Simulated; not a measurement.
## LiH (001) on BaMoO3(001): work function and capacitance

Aim: how a film of LiH (001) changes the work function of BaMoO3(001), and how thick it looks to a field.

Main program and level: unnamed code; plane-wave DFT, PBEsol, built-in PAW, in the first sound run; inputs show where later runs differ.

**1. The structure**

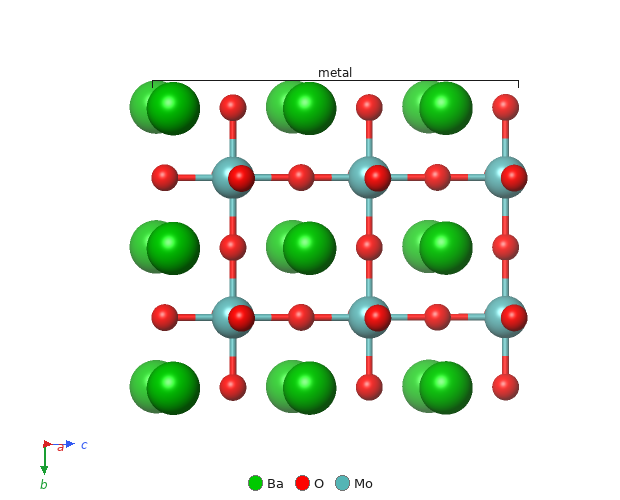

Start, viewed from the side, with the c axis across the page; barium green, oxygen red, molybdenum teal. 1×2×1 cells are drawn. Some periodic images of atoms are drawn too.

The cell holds 15 atoms: 3 Ba, 9 O and 3 Mo. Cell: a = 4.080 Å, b = 4.080 Å, c = 28.021 Å, α = 90.0°, β = 90.0°, γ = 90.0°. Vacuum lies along c.

Structure file:

```cif
data_structure
_symmetry_space_group_name_H-M 'P 1'
_symmetry_Int_Tables_number 1
_cell_length_a 4.0800
_cell_length_b 4.0800
_cell_length_c 28.0207
_cell_angle_alpha 90.000
_cell_angle_beta 90.000
_cell_angle_gamma 90.000
_cell_volume 466.44
loop_
_atom_site_label
_atom_site_type_symbol
_atom_site_fract_x
_atom_site_fract_y
_atom_site_fract_z
_atom_site_occupancy
Ba1 Ba 0.00000 0.00000 0.32119 1
O2 O 0.50000 0.50000 0.32119 1
Mo3 Mo 0.50000 0.50000 0.39271 1
O4 O 0.00000 0.50000 0.39271 1
O5 O 0.50000 0.00000 0.39271 1
Ba6 Ba 0.00000 0.00000 0.46424 1
O7 O 0.50000 0.50000 0.46424 1
Mo8 Mo 0.50000 0.50000 0.53576 1
O9 O 0.00000 0.50000 0.53576 1
O10 O 0.50000 0.00000 0.53576 1
Ba11 Ba 0.00000 0.00000 0.60729 1
O12 O 0.50000 0.50000 0.60729 1
Mo13 Mo 0.50000 0.50000 0.67881 1
O14 O 0.00000 0.50000 0.67881 1
O15 O 0.50000 0.00000 0.67881 1
```

**2. The bare metal**

The metal alone, strained to the film's lattice, gives the work function from which the change is counted. The dipole correction removes the false field that a one-sided slab makes across the periodic vacuum, so each face gets a flat vacuum level of its own.

The input, input.yaml:

```yaml
crystal:
  lattice:
    - [4.0800000039, 0.0, 0.0]
    - [0.0, 4.0800000039, 0.0]
    - [0.0, 0.0, 28.0207063374]
  atoms:
    - { symbol: Ba, position: [0.0, 0.0, 0.3211910468] }
    - { symbol: O, position: [0.5, 0.5, 0.3211910468] }
    - { symbol: Mo, position: [0.5, 0.5, 0.3927146281] }
    - { symbol: O, position: [0.0, 0.5, 0.3927146281] }
    - { symbol: O, position: [0.5, 0.0, 0.3927146281] }
    - { symbol: Ba, position: [0.0, 0.0, 0.4642382094] }
    - { symbol: O, position: [0.5, 0.5, 0.4642382094] }
    - { symbol: Mo, position: [0.5, 0.5, 0.5357617906] }
    - { symbol: O, position: [0.0, 0.5, 0.5357617906] }
    - { symbol: O, position: [0.5, 0.0, 0.5357617906] }
    - { symbol: Ba, position: [0.0, 0.0, 0.6072853719] }
    - { symbol: O, position: [0.5, 0.5, 0.6072853719] }
    - { symbol: Mo, position: [0.5, 0.5, 0.6788089532] }
    - { symbol: O, position: [0.0, 0.5, 0.6788089532] }
    - { symbol: O, position: [0.5, 0.0, 0.6788089532] }
kpoints:
  mp_grid: { grid: [8, 8, 1] }
hamiltonian:
  xc: pbesol
scf:
  occupations: { method: fermi_dirac, width: 0.1 }
  convergence: { dr2_threshold: 1.0e-09 }
efield:
  axis: 3
  dipole_correction: true
  ramp_position: 0.97
  ramp_width: 0.06
relax:
  f_tol: 0.005
  max_steps: 90
  constraints: [{ sites: [0, 1, 2, 3, 4, 5, 6] }]
output:
  write_potential: true
  write_density: true
  volumetric_format: npy
```

Started as:

```console
dft run input.yaml --threads 4 --pin off --max-ram 12288MiB --backend cpu --events-out ev --progress --plain --runs-dir out
```

Numbers of over 12 decimals in the logs are rounded to 6 here.

Log:

```text
Engine: dft, aarch64-unknown-linux-gnu
Pseudopotentials: kind: paw
Pseudopotential: Ba, paw, valence charge 10, recommended cutoff 420 eV (normal), Ba.paw
Pseudopotential: O, paw, valence charge 6, recommended cutoff 420 eV (normal), O.paw
Pseudopotential: Mo, paw, valence charge 14, recommended cutoff 420 eV (normal), Mo.paw
Functional definition: PBEsol
  exchange = pbesol_x
  correlation = pbesol_c
Crystal: 15 atoms, lattice volume = 466.444 Å³
Basis set: ecut = 420 eV, 9157 PW (Γ), exchange–correlation on 60×60×384 points (8 copies of the dense FFT grid, shifted against one another)
Bands: 78, of which v1, the nominal top of the filled ones, is band 63 counted from 1 (62 counted from 0)
Symmetry: 8 space group operations
Space group: P4mm (ITA 99), of the structure as read, at distance tolerance 7.8e-5 Å
k-points: 15 of 64
Non-local potential: Ba, projectors of the file, l = 0: 3, l = 1: 2, l = 2: 2, l = 3: 2
Non-local potential: O, projectors of the file, l = 0: 2, l = 1: 2, l = 2: 1
Non-local potential: Mo, projectors of the file, l = 0: 3, l = 1: 2, l = 2: 2, l = 3: 1
PAW form: soft (Blöchl's): semilocal exchange-correlation on the pseudo side does not see the compensation charge
PAW frozen core: Ba, regenerated for the run's functional, and the local potential with it (the file was generated under x = pbe(κ = 0.804, μ = 0.219515), c = pbe(β = 0.066725))
PAW frozen core: O, regenerated for the run's functional, and the local potential with it (the file was generated under x = pbe(κ = 0.804, μ = 0.219515), c = pbe(β = 0.066725))
PAW frozen core: Mo, regenerated for the run's functional, and the local potential with it (the file was generated under x = pbe(κ = 0.804, μ = 0.219515), c = pbe(β = 0.066725))
PAW one-centre angular grid: Ba, 194 points (default); XC on 64 Gauss nodes
PAW one-centre angular grid: O, 110 points (default); XC on 64 Gauss nodes
PAW one-centre angular grid: Mo, 590 points (default); XC on 64 Gauss nodes
Initial density: superposition of atomic densities (neutral atoms: chi_scale 0, normalization atom), corrected by the library's trained network
Initial wavefunctions: pseudopotential atomic-orbital guess
Functional: x = pbesol(κ = 0.804, μ = 0.123457), c = pbesol(β = 0.046)
SCF iter   1: F=—  HF=-37339.684636 eV  |F-HF|=—  |Δ(HF+E_count)|=         —  Δρ=1.20e-2  dr2=7.79e-1  ethr=1.77e-3  p=-0.146 e·Å  D=-5.68e-2 V/Å  ΔV_dip=1.59 eV  dr2_dipole=1.99e-2  V_vac-E_F(+/−)=3.14/1.55 eV  ⟨swp⟩=13.3  Hψ=6481  notcnv=0  defer=1
efield: sawtooth ramp at fractional position 0.9700 (set: `efield.ramp_position`, or a place that a band, a saddle search or an elastic batch's reference lends), width 0.0600; the density the first Hamiltonian is built on has a dipole p = -0.146 e·Å; the dipole correction subtracts the counter field D = -5.68e-2 V/Å, which shifts the + side's vacuum level by +1.59 eV against the − side's; the planar-averaged density in the ramp window peaks in size at 2.0e-5 e/Å³
preconditioner: auto → LDOS  [metal: Δε(μ)=0.010 eV  Ē_g=10.768 eV  σ=0.100 eV  W_gap=0.02  n_scr=82 (ndim 8)  ℏωp=16.8 eV  f_vac=0.531  D(μ)=4.88/eV (n_scr^D=12)  β→1.0]
SCF iter   2: F=—  HF=-37339.682575 eV  |F-HF|=—  |Δ(HF+E_count)|=   2.06e-3  Δρ=1.20e-2  dr2=6.45e-1  ethr=6.18e-4  p=-0.172 e·Å  D=-6.66e-2 V/Å  ΔV_dip=1.87 eV  dr2_dipole=3.21e-3  V_vac-E_F(+/−)=3.44/1.58 eV  ⟨swp⟩=3.1  Hψ=2361  notcnv=0  defer=12
SCF iter   3: F=—  HF=-37339.562332 eV  |F-HF|=—  |Δ(HF+E_count)|=   1.20e-1  Δρ=9.46e-4  dr2=4.11e-3  ethr=5.12e-4  p=-0.160 e·Å  D=-6.20e-2 V/Å  ΔV_dip=1.74 eV  dr2_dipole=1.60e-4  V_vac-E_F(+/−)=3.30/1.56 eV  ⟨swp⟩=2.5  Hψ=2094  notcnv=0  defer=12
SCF iter   4: F=—  HF=-37339.562367 eV  |F-HF|=—  |Δ(HF+E_count)|=   3.44e-5  Δρ=3.99e-4  dr2=1.28e-3  ethr=3.26e-6  p=-0.156 e·Å  D=-6.05e-2 V/Å  ΔV_dip=1.69 eV  dr2_dipole=2.33e-4  V_vac-E_F(+/−)=3.27/1.57 eV  ⟨swp⟩=2.9  Hψ=2453  notcnv=0  defer=12
SCF iter   5: F=—  HF=-37339.562485 eV  |F-HF|=—  |Δ(HF+E_count)|=   1.18e-4  Δρ=8.90e-5  dr2=1.98e-4  ethr=1.02e-6  p=-0.155 e·Å  D=-6.00e-2 V/Å  ΔV_dip=1.68 eV  dr2_dipole=9.38e-5  V_vac-E_F(+/−)=3.26/1.58 eV  ⟨swp⟩=2.2  Hψ=1791  notcnv=0  defer=12
SCF iter   6: F=—  HF=-37339.562591 eV  |F-HF|=—  |Δ(HF+E_count)|=   1.06e-4  Δρ=6.77e-5  dr2=1.70e-4  ethr=1.57e-7  p=-0.153 e·Å  D=-5.93e-2 V/Å  ΔV_dip=1.66 eV  dr2_dipole=1.47e-4  V_vac-E_F(+/−)=3.26/1.60 eV  ⟨swp⟩=2.4  Hψ=1636  notcnv=0  defer=12
SCF iter   7: F=—  HF=-37339.562595 eV  |F-HF|=—  |Δ(HF+E_count)|=   3.71e-6  Δρ=3.84e-5  dr2=2.36e-5  ethr=1.35e-7  p=-0.151 e·Å  D=-5.85e-2 V/Å  ΔV_dip=1.64 eV  dr2_dipole=8.22e-6  V_vac-E_F(+/−)=3.26/1.62 eV  ⟨swp⟩=1.7  Hψ=1183  notcnv=0  defer=12
SCF iter   8: F=—  HF=-37339.562800 eV  |F-HF|=—  |Δ(HF+E_count)|=   2.05e-4  Δρ=1.30e-5  dr2=2.01e-6  ethr=1.87e-8  p=-0.150 e·Å  D=-5.81e-2 V/Å  ΔV_dip=1.63 eV  dr2_dipole=1.21e-7  V_vac-E_F(+/−)=3.26/1.63 eV  ⟨swp⟩=2.4  Hψ=1841  notcnv=0  defer=12
SCF iter   9: F=—  HF=-37339.563431 eV  |F-HF|=—  |Δ(HF+E_count)|=   6.31e-4  Δρ=7.63e-6  dr2=5.46e-7  ethr=1.60e-9  p=-0.150 e·Å  D=-5.81e-2 V/Å  ΔV_dip=1.63 eV  dr2_dipole=6.02e-9  V_vac-E_F(+/−)=3.26/1.63 eV  ⟨swp⟩=2.5  Hψ=1964  notcnv=0  defer=12
SCF iter  10: F=—  HF=-37339.563431 eV  |F-HF|=—  |Δ(HF+E_count)|=   4.27e-7  Δρ=3.43e-6  dr2=3.06e-7  ethr=4.33e-10  p=-0.150 e·Å  D=-5.80e-2 V/Å  ΔV_dip=1.63 eV  dr2_dipole=7.00e-8  V_vac-E_F(+/−)=3.26/1.63 eV  ⟨swp⟩=2.5  Hψ=1863  notcnv=0  defer=12
SCF iter  11: F=—  HF=-37339.563431 eV  |F-HF|=—  |Δ(HF+E_count)|=   1.78e-7  Δρ=2.22e-6  dr2=6.01e-8  ethr=2.43e-10  p=-0.149 e·Å  D=-5.80e-2 V/Å  ΔV_dip=1.62 eV  dr2_dipole=1.52e-8  V_vac-E_F(+/−)=3.26/1.63 eV  ⟨swp⟩=2.5  Hψ=1625  notcnv=0  defer=12
SCF iter  12: F=—  HF=-37339.563432 eV  |F-HF|=—  |Δ(HF+E_count)|=   4.78e-8  Δρ=1.74e-6  dr2=2.42e-8  ethr=4.77e-11  p=-0.149 e·Å  D=-5.80e-2 V/Å  ΔV_dip=1.62 eV  dr2_dipole=5.34e-9  V_vac-E_F(+/−)=3.26/1.63 eV  ⟨swp⟩=2.8  Hψ=1966  notcnv=0  defer=12
SCF iter  13: F=—  HF=-37339.563432 eV  |F-HF|=—  |Δ(HF+E_count)|=   2.37e-9  Δρ=5.93e-7  dr2=2.88e-9  ethr=1.92e-11  p=-0.149 e·Å  D=-5.80e-2 V/Å  ΔV_dip=1.62 eV  dr2_dipole=6.94e-10  V_vac-E_F(+/−)=3.26/1.63 eV  ⟨swp⟩=2.5  Hψ=1921  notcnv=0  defer=12
SCF iter  14: F=-37339.563432 eV  HF=-37339.563432 eV  |F-HF|=2.11e-10  |Δ(HF+E_count)|=   2.88e-9  Δρ=1.35e-7  dr2=6.86e-11  ethr=1.00e-12  p=-0.149 e·Å  D=-5.80e-2 V/Å  ΔV_dip=1.62 eV  dr2_dipole=4.76e-12  V_vac-E_F(+/−)=3.26/1.63 eV  ⟨swp⟩=8.8  Hψ=7950  notcnv=0
[...]
SCF iter   1: F=—  HF=-37339.751910 eV  |F-HF|=—  |Δ(HF+E_count)|=         —  Δρ=3.16e-5  dr2=9.81e-6  ethr=1.67e-7  p=-0.165 e·Å  D=-6.39e-2 V/Å  ΔV_dip=1.79 eV  dr2_dipole=2.61e-6  V_vac-E_F(+/−)=3.39/1.60 eV  ⟨swp⟩=2.0  Hψ=1927  notcnv=0  defer=10
efield: sawtooth ramp at fractional position 0.9700 (set: `efield.ramp_position`, or a place that a band, a saddle search or an elastic batch's reference lends), width 0.0600; the density the first Hamiltonian is built on has a dipole p = -0.165 e·Å; the dipole correction subtracts the counter field D = -6.39e-2 V/Å, which shifts the + side's vacuum level by +1.79 eV against the − side's; the planar-averaged density in the ramp window peaks in size at 2.5e-5 e/Å³
preconditioner: auto → LDOS  [metal: Δε(μ)=0.016 eV  Ē_g=10.960 eV  σ=0.100 eV  W_gap=0.04  n_scr=82 (ndim 8)  ℏωp=16.8 eV  f_vac=0.537  D(μ)=5.13/eV (n_scr^D=12)  β→1.0]
SCF iter   2: F=—  HF=-37339.753050 eV  |F-HF|=—  |Δ(HF+E_count)|=   1.14e-3  Δρ=1.48e-5  dr2=1.73e-6  ethr=7.79e-9  p=-0.165 e·Å  D=-6.38e-2 V/Å  ΔV_dip=1.79 eV  dr2_dipole=4.19e-8  V_vac-E_F(+/−)=3.39/1.60 eV  ⟨swp⟩=2.0  Hψ=2250  notcnv=0  defer=10
SCF iter   3: F=—  HF=-37339.753050 eV  |F-HF|=—  |Δ(HF+E_count)|=   4.47e-8  Δρ=5.84e-6  dr2=3.13e-7  ethr=1.37e-9  p=-0.165 e·Å  D=-6.39e-2 V/Å  ΔV_dip=1.79 eV  dr2_dipole=5.48e-10  V_vac-E_F(+/−)=3.39/1.60 eV  ⟨swp⟩=2.0  Hψ=2074  notcnv=0  defer=10
SCF iter   4: F=—  HF=-37339.753050 eV  |F-HF|=—  |Δ(HF+E_count)|=   1.72e-8  Δρ=1.37e-6  dr2=1.46e-8  ethr=2.49e-10  p=-0.165 e·Å  D=-6.39e-2 V/Å  ΔV_dip=1.79 eV  dr2_dipole=2.05e-9  V_vac-E_F(+/−)=3.39/1.60 eV  ⟨swp⟩=2.1  Hψ=1759  notcnv=0  defer=10
SCF iter   5: F=—  HF=-37339.753050 eV  |F-HF|=—  |Δ(HF+E_count)|=   1.40e-9  Δρ=5.43e-7  dr2=1.13e-9  ethr=1.16e-11  p=-0.165 e·Å  D=-6.39e-2 V/Å  ΔV_dip=1.79 eV  dr2_dipole=4.13e-11  V_vac-E_F(+/−)=3.39/1.60 eV  ⟨swp⟩=2.3  Hψ=2011  notcnv=0  defer=10
SCF iter   6: F=-37339.753050 eV  HF=-37339.753050 eV  |F-HF|=5.24e-10  |Δ(HF+E_count)|=  7.35e-10  Δρ=1.41e-7  dr2=2.68e-10  ethr=1.00e-12  p=-0.165 e·Å  D=-6.39e-2 V/Å  ΔV_dip=1.79 eV  dr2_dipole=5.52e-12  V_vac-E_F(+/−)=3.39/1.60 eV  ⟨swp⟩=8.1  Hψ=7702  notcnv=0
WARN: efield: at this solve's end the planar-averaged density reaches 2.54e-5 e/Å³ inside the ramp window [0.9343, 0.0657] (bound 1e-5 e/Å³); the window's nearer edge stands 7.16 Å from this solve's nearest atom along the axis. Its work functions, free energy, forces, stress, dipole, levels and responses can be off, and this figure does not tell by how much. A short vacuum, a low `basis.ecutwfc` or `basis.ecutrho_ratio` and negative occupations (`scf.occupations.method`) can put density there. See the manual's quickstart, § The vacuum guard
SCF 6 converged in 6 iterations: F = -37339.753050 eV  dr2 = 2.68e-10
relax step   6: F+E_penalty+E_count = -37339.75304997 eV  Δ(F+E_penalty+E_count) = -2.716e-6 eV  max|allowed force component| = 7.618e-4 eV/Å  Δτ_max = 0.0005 Å  (6 SCF iters, accepted)
NSCF: frozen V_eff on 15 k-points
the band table was solved once a step of the walk had ended and its energy, with any forces and stress, was formed, with the checks that follow a solve (5732 applications of the Hamiltonian). They found nothing against the state; the energy, forces and stress were not computed again (output.eigenvalues in the input reference)
WARN: The output density's exchange-correlation potential varies sharply where the density is thin. Do not read a vacuum level from v_tot or v_xc, or from such a field of the output density. On a cell that repeats whose density bears no net charge and no dipole along the vacuum's axis use v_es (v_loc + v_h of the components); under efield.dipole_correction with no amplitude use v_es + v_field, which holds any externa [...]
SCF converged after 6 iterations
Free energy (F): -37339.753050 eV
Harris-Foulkes:  -37339.753050 eV  (|F-HF|=5.24e-10)
Internal energy: -37339.570427 eV  (E = F + TS)
E sigma→0 (E₀):  -37339.661739 eV
Entropy (-TS):   -0.182623 eV (-12.175 meV/atom)
Fermi energy:    4.581770 eV
Dipole field:    D = -0.063861 V/Å  (p = -0.164617 e·Å, saw-weighted, corrected)
Work function:   Φ+ = 3.3878 eV   Φ− = 1.5980 eV
Levels:          The Fermi level and band energies are counted from a zero that moves with the ramp; work functions are not
Vacuum region:   at the solve's end the planar-averaged density reaches 2.54e-5 e/Å³ inside the ramp window [0.9343, 0.0657] (bound 1e-5 e/Å³)
--- Per-component energies (eV) ---
  E_band       = -1493.232996
  E_kinetic    = 3390.991611
  E_local      = -142998.859811  (includes V_loc(G=0)·N_el)
  E_nonlocal   = 1039.740299
  E_hartree    = 69933.086235
  E_xc         = -1701.925229
  E_vxc        = -1931.707934  (∫ρ·V_xc dr)
  E_paw        = -26219.373611  (= ΣΔE_a)
  E_vpaw       = -861.182231  (= ΣTr[D̂ρ^β])
  E_aug_tail   = 0.021983  (compensation charges beyond the density's cutoff)
  E_efield     = 0.005256  (sawtooth field / dipole correction)
  E_vefield    = 1.595092  (∫n·V_field dr)
  E_ewald      = 59215.343051
  E_core_change = 1.399789  (= ΣΔE_core)
  E_smearing   = -0.182623  (= −TS)
  E_closure    = -0.000000  (closes the sum)
  Σ components = -37339.753050   (vs F -37339.753050, Δ=0.00e0)
--- Forces (eV/Å), atoms counted from 1 ---
  atom   1  Ba     0.00000000    -0.00000000     0.80066685
  atom   2  O     -0.00000000     0.00000000    -0.02674715
  atom   3  Mo    -0.00000000     0.00000000    -0.36588891
  atom   4  O     -0.00000000     0.00000000    -0.20982493
  atom   5  O     -0.00000000    -0.00000000    -0.20982493
  atom   6  Ba     0.00000000    -0.00000000     0.03784752
  atom   7  O     -0.00000000    -0.00000000    -0.02564558
  atom   8  Mo    -0.00000000     0.00000000    -0.00076179
  atom   9  O      0.00000000     0.00000000     0.00028462
  atom  10  O     -0.00000000    -0.00000000     0.00028462
  atom  11  Ba    -0.00000000     0.00000000    -0.00004001
  atom  12  O     -0.00000000     0.00000000    -0.00034829
  atom  13  Mo     0.00000000     0.00000000     0.00025881
  atom  14  O      0.00000000     0.00000000    -0.00008513
  atom  15  O     -0.00000000    -0.00000000    -0.00008513
  max |Σ_I F_I| component: 9.06e-5 eV/Å
--- Band table (eV; the first three rows and the last of 15) ---
  k-point 0: bands = [... 59 lower, 1.3265, 2.7290, 2.8281, 3.1312, 3.1388, 3.1388, 4.1972, 4.1972, ... 11 higher]
  k-point 1: bands = [... 59 lower, 1.2131, 3.1167, 3.1879, 3.2527, 3.4311, 3.5808, 4.2080, 4.2765, ... 11 higher]
  k-point 2: bands = [... 59 lower, 1.2916, 3.1688, 4.0343, 4.0638, 4.1467, 4.2563, 4.4292, 4.6489, ... 11 higher]
  k-point 14: bands = [... 59 lower, 2.0027, 5.3030, 5.3030, 5.7269, 5.7269, 5.8948, 6.0622, 6.1112, ... 11 higher]
--- Relaxed structure (6 steps of the walk, 6 accepted, 0 SCFs on fresh bases) ---
  F+E_penalty+E_count = -37339.75304997 eV   max|allowed force component| = 7.618e-4 eV/Å
  atoms:
    - { symbol: Ba, position: [0.0, 0.0, 0.3211910468] }
    - { symbol: O, position: [0.500000, 0.500000, 0.3211910468] }
    - { symbol: Mo, position: [0.500000, 0.500000, 0.3927146281] }
    - { symbol: O, position: [0.0, 0.500000, 0.3927146281] }
    - { symbol: O, position: [0.500000, 0.0, 0.3927146281] }
    - { symbol: Ba, position: [0.0, 0.0, 0.4642382094] }
    - { symbol: O, position: [0.500000, 0.500000, 0.4642382094] }
    - { symbol: Mo, position: [0.500000, 0.500000, 0.533827] }
    - { symbol: O, position: [-2.1143329689660245e-18, 0.500000, 0.534177] }
    - { symbol: O, position: [0.500000, 0, 0.534177] }
    - { symbol: Ba, position: [1.5241743228138376e-18, 0, 0.608428] }
    - { symbol: O, position: [0.500000, 0.500000, 0.604346] }
    - { symbol: Mo, position: [0.500000, 0.500000, 0.672349] }
    - { symbol: O, position: [-4.9581465245484996e-18, 0.500000, 0.675093] }
    - { symbol: O, position: [0.500000, 0, 0.675093] }
```

The job ended after 1.7 min (4 threads of Arm Neoverse V1, shared host; peak memory 1.3 GiB).

This run has no spin polarisation, although Mo can carry a moment.

Relaxation path:

```csv
step,energy less that of the first step (eV),largest force component (eV/Å)
1,0.0000,2.5978
2,-0.1038,0.5763
3,-0.1880,0.1475
4,-0.1896,0.0388
5,-0.1896,0.0095
6,-0.1896,0.0008
```

The run keeps the 8 symmetry operations that it works with, so distortions that break them were not tested.

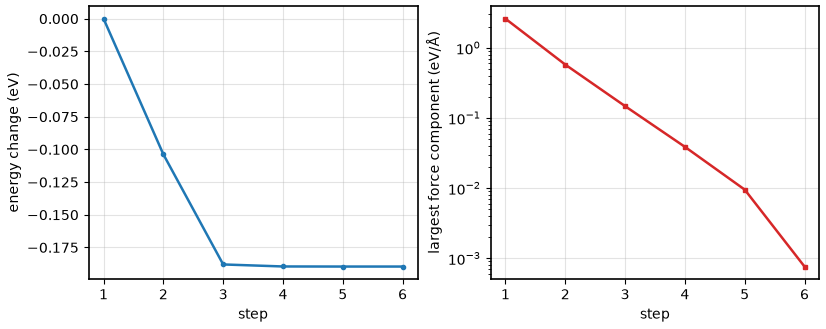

Energy and largest force along the relaxation.

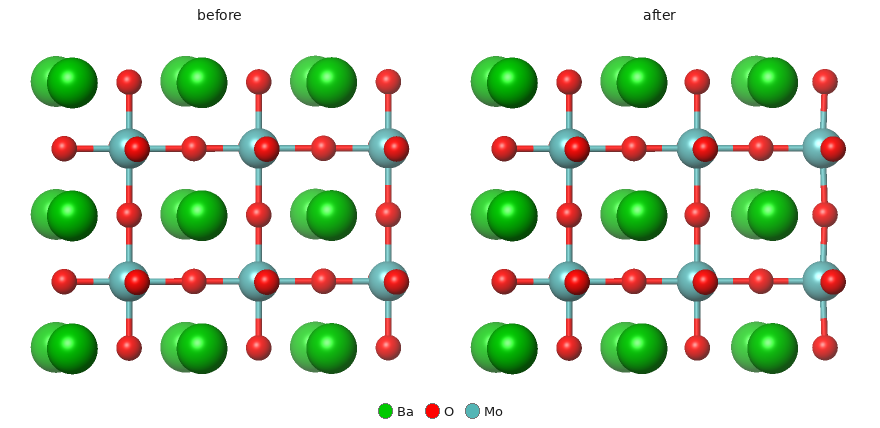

Before and after, at one scale.

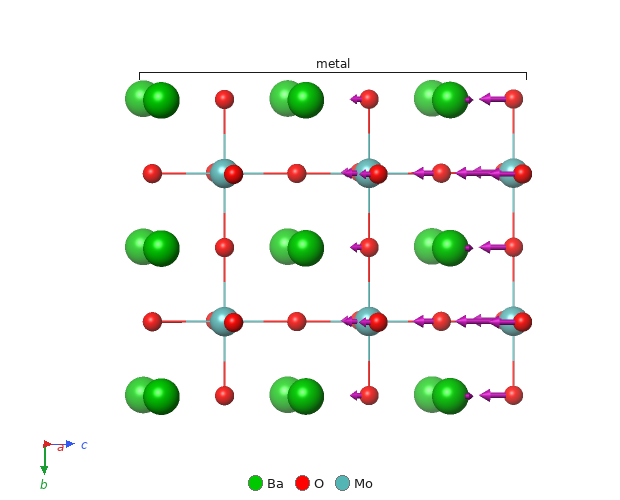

Displacements in the relaxation, exaggerated; the longest in the cell stands for 0.18 Å. 1×2×1 cells are drawn. Some periodic images of atoms are drawn too.

The atoms that moved most (Å):

```
atom     dx     dy      dz  length
Mo13  0.000  0.000  -0.181   0.181
 O14  0.000  0.000  -0.104   0.104
 O15  0.000  0.000  -0.104   0.104
 O12  0.000  0.000  -0.082   0.082
 Mo8  0.000  0.000  -0.054   0.054
  O9  0.000  0.000  -0.044   0.044
 O10  0.000  0.000  -0.044   0.044
Ba11  0.000  0.000   0.032   0.032
```

Numbers from this step:

```
energy at zero smearing        : -37339.6617 eV
work function, upper face      : 3.388 eV
work function, lower face      : 1.598 eV
dipole along the normal        : -0.1646 e·Å
step between the vacuum levels : 1.790 eV
```

(Continued in part 2 of 8.)

[Logs are printed without paths, hosts, clocks, repeated set-up lines and the standing remarks that a program may print on its own settings, such as how far it seeks lower states.]

[Hosts, paths, dates, database ids (printed as entryN), source tags and the programs' standing remarks are cut or masked in the printed files.]

[Maps of the electrostatic potential energy from the program leave out the sawtooth potential of an applied field or a dipole correction, so their vacuum need not be flat; planar profiles and work functions include it.]
